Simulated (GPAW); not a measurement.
# Quasiparticle gap of MoS2 (2H monolayer) in GPAW, part 2 of 2

Aim: the G0W0 gap of MoS2 (2H monolayer) on PBE, step by step.

GPAW 26.7.0; PBE and many-body steps on it, plane waves. Known limits of the many-body steps: not at the basis limit; no spin-orbit coupling.

So far. Step 3 (Ground state): The gap is indirect, with the least direct gap 0.011 eV higher. Step 4 (Empty states on the mesh, 9×9×1 mesh, 215 bands): On this mesh the gap is 1.655 eV.

**5. Screening and self-energy, 9×9×1 mesh, 95 bands, screening to 48 eV**

G0W0 replaces the xc potential by the self-energy, built once from these orbitals. Only a window of levels is corrected, while the sums run over the empty bands that the input names.

This step: G0W0 on PBE, plane waves, PAW.

Contents of run.py:

```python
import json
import numpy as np
from gpaw.mpi import world
from gpaw.response.g0w0 import G0W0

gw = G0W0('full.gpw',
    filename='gw',
    kpts=[0, 6],
    bands=(11, 15),
    ecut=48,
    nbands=95,
    truncation='2D',
    integrate_gamma='sphere',
    q0_correction=True,
    frequencies={'type': 'nonlinear', 'domega0': 0.15, 'omega2': 15.0},
    eta=0.1,
    nblocksmax=True)
gw.calculate()
res = {mode: {k: v for k, v in r.items() if k != 'sigma_eskwn'}
       for mode, r in gw.all_results.items()}

if world.rank == 0:
    with open('result.json', 'w') as f:
        json.dump(res, f, default=lambda x: x.tolist())
```

On the command line:

```
$ mpirun -n 8 gpaw python run.py
```

Numbers of over 12 decimals in the logs are rounded to 6 here.

The log of the run:

```text
Using integrator: PointIntegrator
NonLinearFrequencyDescriptor(from 0.000 to 103.845 eV, 180 points)
Nonperiodic BCs:  [False False  True]
Using integrator: PointIntegrator
NonLinearFrequencyDescriptor(from 0.000 to 103.845 eV, 180 points)
Nonperiodic BCs:  [False False  True]
Applying analytical 2D correction to W:
    Evaluating Gamma point contribution to W on a 19x19x1 grid
  ___  _ _ _
 |   || | | |
 | | || | | |
 |__ ||_____|
 |___|

BZ k-points: Symmetries present (total): 12

  [... matrices ...]
81 k-points: 9 x 9 x 1 Monkhorst-Pack grid
12 k-points in the irreducible part of the Brillouin zone
       k-points in crystal coordinates                weights
   0:     0.00000000    0.00000000    0.00000000          1/81
   1:     0.11111111    0.00000000    0.00000000          6/81
   2:     0.22222222   -0.11111111    0.00000000          6/81
   3:     0.22222222    0.00000000    0.00000000          6/81
   4:     0.33333333   -0.11111111    0.00000000         12/81
   5:     0.33333333    0.00000000    0.00000000          6/81
   6:     0.33333333    0.33333333    0.00000000          2/81
   7:     0.44444444   -0.22222222    0.00000000          6/81
   8:     0.44444444   -0.11111111    0.00000000         12/81
   9:     0.44444444    0.00000000    0.00000000          6/81
          ...
  11:     0.44444444    0.44444444    0.00000000          6/81

Distributing spins, k-points and bands (1 x 2 x 4) over 1 process
Number of blocks: 8

Quasi particle states:
k-points (IBZ indices): [0, 6]
Band range: (11, 15)
  [... matrices ...]
Computational parameters:
Plane wave cut-off: 48 eV
Number of bands: 95
Coulomb cutoff: 2D
Broadening: 0.1 eV

fxc modes: GW
Kernel: RPA
Using full-frequency real axis integration
Summing all q:

Calculating screened Coulomb potential
2D Coulomb truncation
NonLinearFrequencyDescriptor(from 0.000 to 103.845 eV, 180 points)
Removing empty qpoint cache files...

Calculating chi0 body with:
    Ground state adapter containing:
    Number of spins: 1
    Number of kpoints: 81
    Number of irreducible kpoints: 12
    Number of completely occupied states: 13
    Number of partially occupied states: 13
    Occupied states memory: 3.65625 M / cpu

    Linear response parametrization:
    q_c: [0.0, 0.0, 0.0]
    Number of frequency points: 180
    Planewave cutoff: 48.0
    Number of bands: 95
    Number of planewaves: 95
    Broadening (eta): 0.1
    comm.size: 8
    kncomm.size: 1
    blockcomm.size: 8

    Memory estimate of potentially large arrays:
        chi0_wGG: 3.098488 M / cpu
Integrating chi0 body.

Symmetries of q_c:
    Direct symmetries (Uq -> q): 12
    Indirect symmetries (TUq -> q): 12
In total 24 allowed symmetries.

  [... matrices ...]
12 groups of equivalent kpoints. 85.185185% reduction.

Integral kind: spectral function
Integrating chi0 head and wings.

Symmetries of q_c:
    Direct symmetries (Uq -> q): 12
    Indirect symmetries (TUq -> q): 12
In total 24 allowed symmetries.

  [... matrices ...]
12 groups of equivalent kpoints. 85.185185% reduction.

Integral kind: spectral function wings

Calculating chi0 body with:
    Ground state adapter containing:
    Number of spins: 1
    Number of kpoints: 81
    Number of irreducible kpoints: 12
    Number of completely occupied states: 13
    Number of partially occupied states: 13
    Occupied states memory: 3.65625 M / cpu

[... the further q-points ...]

Results:
f:      Occupation numbers
eps:     KS-eigenvalues [eV]
vxc:     KS vxc [eV]
exx:     Exact exchange [eV]
sigma:   Self-energies [eV]
dsigma:  Self-energy derivatives
Z:       Renormalization factors
qp:      QP-energies [eV]

k-point 0 (0): (0.000, 0.000, 0.000)                GW
band       f     eps     vxc     exx   sigma  dsigma       Z      qp
                                                                   GW
  11   1.000  -1.715 -18.574 -20.160   1.989  -0.370   0.730  -1.421
  12   1.000  -0.245 -17.711 -18.646   1.312  -0.368   0.731   0.031
  13   0.000   2.515 -18.499 -13.739  -2.975  -0.373   0.728   3.815
  14   0.000   2.515 -18.499 -13.739  -2.975  -0.373   0.728   3.815

k-point 1 (6): (0.333, 0.333, 0.000)                GW
band       f     eps     vxc     exx   sigma  dsigma       Z      qp
                                                                   GW
  11   1.000  -2.366 -16.842 -19.843   2.956  -0.438   0.696  -2.397
  12   1.000  -0.256 -18.930 -19.229   0.940  -0.364   0.733   0.215
  13   0.000   1.410 -20.597 -16.278  -2.361  -0.369   0.730   2.840
  14   0.000   2.809 -17.958 -12.765  -3.358  -0.364   0.733   4.154
```

It took 87 s on 8 MPI ranks of Intel Xeon Platinum 8375C at 2.90GHz (Ice Lake), shared host; peak memory 2.9 GiB.

Numbers from this step:

| Quantity | Value |
| --- | --- |
| G0W0 gap on the points computed | 2.625 eV |
| least direct G0W0 gap on the computed points | 2.625 eV |
| Z at the valence top | 0.7330 |
| Z at the conduction bottom | 0.7302 |
| starting gap on the mesh | 1.655 eV |
| k of the valence top | 0.3333, 0.3333, 0 |
| k of the conduction bottom | 0.3333, 0.3333, 0 |

The gap on the mesh goes from 1.65 eV to 2.62 eV, a correction of +0.97 eV.

Limits: finite bands, cutoff and mesh; no spin-orbit coupling. v1 is the top filled band, c1 the lowest empty one. Levels before and after the correction, in eV, zero at the valence-band top of each column:

```csv
,conduction bottom,valence top
Kohn-Sham,1.65,0.00
G0W0,2.62,0.00
```

|  | level | energy (eV) |
| --- | --- | --- |
| Kohn-Sham | (0.333 0.333 0) v2 | -2.121 |
| Kohn-Sham | (0.333 0.333 0) v1 | -0.011 |
| Kohn-Sham | (0.333 0.333 0) c1 | 1.655 |
| Kohn-Sham | (0.333 0.333 0) c2 | 3.053 |
| G0W0 | (0.333 0.333 0) v2 | -2.612 |
| G0W0 | (0.333 0.333 0) v1 | 0.000 |
| G0W0 | (0.333 0.333 0) c1 | 2.625 |
| G0W0 | (0.333 0.333 0) c2 | 3.939 |

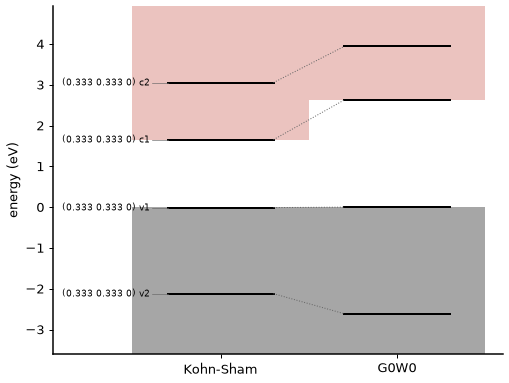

Levels before and after the correction. Shaded: valence and conduction bands.

**6. Where the time went**

Times are wall times on 8 MPI ranks of Intel Xeon Platinum 8375C at 2.90GHz (Ice Lake), shared host, good to a factor of about two.

| step | time | share | memory (GiB) |
| --- | --- | --- | --- |
| relaxation | 68 s | 31 % | 1.6 |
| ground state | 12 s | 5 % | 1.3 |
| empty states on the mesh | 51 s | 24 % | 5.1 |
| screening and self-energy | 87 s | 40 % | 2.9 |

**7. Outcome**

```yaml
pbe_gap: 1.65 eV, indirect (only 11 meV under the direct gap)
g0w0_gap_on_the_mesh: 2.62 eV
gw_settings: 9×9×1 mesh, 95 bands, screening to 48 eV, full frequency, Hilbert transform
known_limits: not at the basis limit; no spin-orbit coupling
```

In words: G0W0 moves the gap on the mesh from 1.65 eV to 2.62 eV (+0.97 eV), with Z of 0.73 and 0.73 at the edges. Only 2 of the mesh's irreducible points were corrected, so a valley elsewhere could overtake. Against experiment, by G0W0@PBE: the gap of 2.62 eV lies +0.44 eV from the measured 2.18 ± 0.005 eV (electronic, 5 K, hBN-encapsulated, 2020); the gap of 2.62 eV lies +0.32 eV from the measured 2.3 eV (electronic, 77 K, on graphene, 2017); the direct gap of 2.62 eV lies +0.80 eV from the measured 1.82 eV (exciton, 2023); the direct gap of 2.62 eV lies +0.76 eV from the measured 1.86 eV (exciton, 300 K, on SiO2/Si, 2019); the gap of 2.62 eV lies +0.27 eV from the measured 2.35 eV (electronic, on hBN, 2019). An exciton line or allowed optical edge lies below the quasiparticle gap by the binding energy; a forbidden edge can push the onset above it. The computed sheet is free-standing; a substrate or cover screens it further and lowers both gap and binding, while the exciton line moves little. The calculation has static nuclei and no excitons; a measured gap holds zero-point and thermal motion, which mostly lowers it. Bands and cutoff are finite, so the gap is not at the basis limit. The miss can reach some tenths of an eV and take either sign; the mesh is an error of its own. These stock PAW sets were not made for GW. In the G0W0 run levels were corrected at 2 k points alone, so a gap called «on the mesh» is the least over those, and an edge elsewhere would be missed. The many-body steps are scalar-relativistic: spin-orbit coupling is not in them.

[Paths, hosts, dates, memory and timing lines, banners, echoed tables and standing remarks are left out of the program output.]

[Logs are printed without paths, hosts, clocks, repeated set-up lines and the standing remarks that a program may print on its own settings, such as how far it seeks lower states.]

[Runs of the session that timed out or met a known fault of the program may be left out.]

[Hosts, paths, dates, database ids (printed as entryN), source tags and the programs' standing remarks are cut or masked in the printed files.]
